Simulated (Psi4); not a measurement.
# CAM-B3LYP/cc-pVQZ (density fitting, sweep point 3) run of CH2ClN (SMILES [H]/N=C/Cl)

What is the vertical ionisation energy of CH2ClN at CAM-B3LYP/cc-pVQZ (density fitting, sweep point 3)? 

The calculation is run with Psi4 1.11.

## 1. The molecule

CH2ClN has 5 atoms, charge 0, and is taken as a singlet. SMILES: `[H]/N=C/Cl`. The coordinates come from a PBE0-D4/def2-TZVP relaxation.

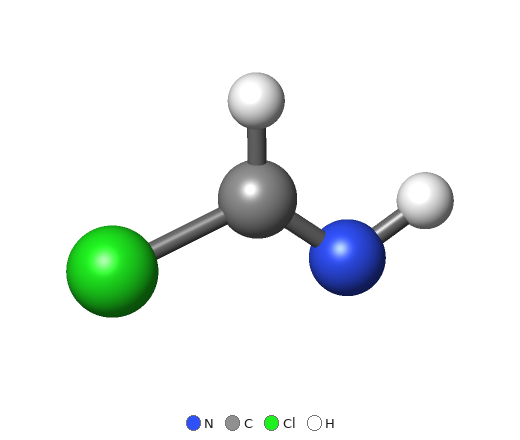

The structure, seen from a chosen angle (nitrogen blue, carbon grey, chlorine green, hydrogen white).

## 2. The energy at CAM-B3LYP/cc-pVQZ (density fitting, sweep point 3)

Input file calc.py:

```python
import psi4

psi4.set_memory('1600 MB')
psi4.set_num_threads(1)
psi4.core.set_output_file('ch2cln.out', False)

geom = psi4.geometry("""
N     -1.42636528    -1.11191485    -0.51438345
C      0.45523502     0.12509987     0.18254754
Cl     2.85934460    -1.28558068     1.88783640
H     -2.64675041     0.01209425    -1.49137186
H      0.85283340     2.12140655    -0.14286330
units au
symmetry c1
""")

psi4.set_options(dict(basis='cc-pVQZ', puream=True, scf_type='df', dft_radial_points=99, dft_spherical_points=590))

energy_value = psi4.energy("cam-b3lyp")
print(f'cam-b3lyp energy: {energy_value:.10f} Eh')
```

Run with:

```sh
$ python calc.py
```

ch2cln.out:

```text
[...]
  Running in c1 symmetry.
[...]
  Nuclear repulsion =   89.884976237055739
[...]
  Multiplicity = 1
[...]
  Nalpha       = 16
  Nbeta        = 16
[...]
    Number of basis functions: 229
[...]
   @DF-RKS iter   1:  -554.07617494185774   -2.06699e-01   3.01679e-03 DIIS/ADIIS
[...]
   @DF-RKS iter   8:  -554.27289064034744   -7.33761e-07   9.51540e-07 DIIS
[...]
    Orbital Energies [Eh]
    ---------------------
    Doubly Occupied:
       1A   -101.646402     2A    -14.402535     3A    -10.360647
       4A     -9.551249     5A     -7.315347     6A     -7.307606
       7A     -7.306569     8A     -1.038825     9A     -0.932549
      10A     -0.688240    11A     -0.620044    12A     -0.518131
      13A     -0.473753    14A     -0.393881    15A     -0.372648
      16A     -0.369764
[...]
  @DF-RKS Final Energy:  -554.27289064034744
   => Energetics <=
    Nuclear Repulsion Energy =             89.8849762370557386
    One-Electron Energy =                -940.2648602242129527
    Two-Electron Energy =                 327.2191484376461403
    DFT Exchange-Correlation Energy =     -31.1121550908363211
    Empirical Dispersion Energy =           0.0000000000000000
    VV10 Nonlocal Energy =                  0.0000000000000000
    Total Energy =                       -554.2728906403473275
[...]
 Multipole Moments:
 ------------------------------------------------------------------------------------
     Multipole            Electronic (a.u.)      Nuclear  (a.u.)        Total (a.u.)
 ------------------------------------------------------------------------------------
 L = 1.  Multiply by 2.5417464519 to convert [e a0] to [Debye]
 Dipole X            :          2.7849594           -2.9453141           -0.1603546
 Dipole Y            :         -1.2022006            2.1399608            0.9377602
 Dipole Z            :          1.8578433           -2.2014770           -0.3436337
 Magnitude           :                                                    1.0115295
[...]
```

On the terminal:

```text
cam-b3lyp energy: -554.2728906403 Eh
```

It took 30 s on 1 thread of Intel Xeon 6975P-C (Granite Rapids), shared host; peak memory 1.4 GiB.

## 3. The doublet cation at the same level

Input file run.py:

```python
import psi4

psi4.set_memory(1600000000)
psi4.set_num_threads(1)
psi4.set_output_file('output.dat', False)

molecule = psi4.geometry("""
1 2
N     -1.42636528    -1.11191485    -0.51438345
C      0.45523502     0.12509987     0.18254754
Cl     2.85934460    -1.28558068     1.88783640
H     -2.64675041     0.01209425    -1.49137186
H      0.85283340     2.12140655    -0.14286330
units bohr
symmetry c1
""")

options = {'basis': 'cc-pVQZ', 'reference': 'uks', 'puream': True, 'scf_type': 'df', 'dft_radial_points': 99, 'dft_spherical_points': 590, 'maxiter': 150}
psi4.set_options(options)

e_tot = psi4.energy('cam-b3lyp')
print(f'total energy {e_tot:.8f} hartree = {e_tot * 27.211386:.5f} eV')
```

Run with:

```sh
$ python run.py
```

output.dat:

```text
[...]
  Running in c1 symmetry.
[...]
  Nuclear repulsion =   89.884976237055739
[...]
  Multiplicity = 2
[...]
  Nalpha       = 16
  Nbeta        = 15
[...]
    Number of basis functions: 229
[...]
   @DF-UKS iter   1:  -553.57263506649099    2.96841e-01   3.24739e-03 DIIS/ADIIS
[...]
   @DF-UKS iter  24:  -553.86301993278209   -6.93201e-08   4.91849e-07 DIIS
[...]
   @S^2 Observed:                7.619184107E-01
[...]
    Orbital Energies [Eh]
    ---------------------
    Alpha Occupied:
       1A   -101.906924     2A    -14.784082     3A    -10.661015
       4A     -9.808431     5A     -7.575614     6A     -7.564192
       7A     -7.562244     8A     -1.368133     9A     -1.198922
      10A     -0.984198    11A     -0.936409    12A     -0.826572
      13A     -0.770642    14A     -0.726582    15A     -0.636944
      16A     -0.633666
    Alpha Virtual:
      17A     -0.272071    18A     -0.164515    19A     -0.156510
      20A     -0.088260    21A     -0.041106    22A      0.001324
      23A      0.021718    24A      0.057513    25A      0.065874
[...]
  @DF-UKS Final Energy:  -553.86301993278209
   => Energetics <=
    Nuclear Repulsion Energy =             89.8849762370557386
    One-Electron Energy =                -931.2062239419777825
    Two-Electron Energy =                 318.3549685636908748
    DFT Exchange-Correlation Energy =     -30.8967407915509078
    Empirical Dispersion Energy =           0.0000000000000000
    VV10 Nonlocal Energy =                  0.0000000000000000
    Total Energy =                       -553.8630199327819810
[...]
 Multipole Moments:
 ------------------------------------------------------------------------------------
     Multipole            Electronic (a.u.)      Nuclear  (a.u.)        Total (a.u.)
 ------------------------------------------------------------------------------------
 L = 1.  Multiply by 2.5417464519 to convert [e a0] to [Debye]
 Dipole X            :          1.5470176           -2.9453141           -1.3982964
 Dipole Y            :         -1.1437737            2.1399608            0.9961871
 Dipole Z            :          1.1615956           -2.2014770           -1.0398814
 Magnitude           :                                                    2.0072307
[...]
```

On the terminal:

```text
total energy -553.86301993 hartree = -15071.38043 eV
```

It took 99 s on 1 thread of Intel Xeon 6975P-C (Granite Rapids), shared host; peak memory 1.4 GiB.

## 4. What came out

At CAM-B3LYP/cc-pVQZ (density fitting, sweep point 3):

| quantity | value |
| --- | --- |
| singlet CH2ClN: total energy | -554.27289 Eh |
| singlet CH2ClN: dipole moment | 2.57 D |
| singlet CH2ClN: HOMO energy | -10.06 eV |
| singlet CH2ClN: LUMO energy | 0.43 eV |
| singlet CH2ClN: HOMO–LUMO gap | 10.50 eV |
| doublet cation: total energy | -553.86302 Eh |
| doublet cation: HOMO energy (highest over α and β) | -17.14 eV |
| doublet cation: LUMO energy (lowest over α and β) | -12.23 eV |
| doublet cation: ⟨S²⟩ | 0.762 |
| vertical ionisation energy (to the doublet cation) | 11.153 eV |

What this shows: Removing an electron at fixed nuclei costs 11.15 eV (1076 kJ/mol). −ε(HOMO) before ionisation, 10.06 eV, is 1.09 eV below this ionisation energy.
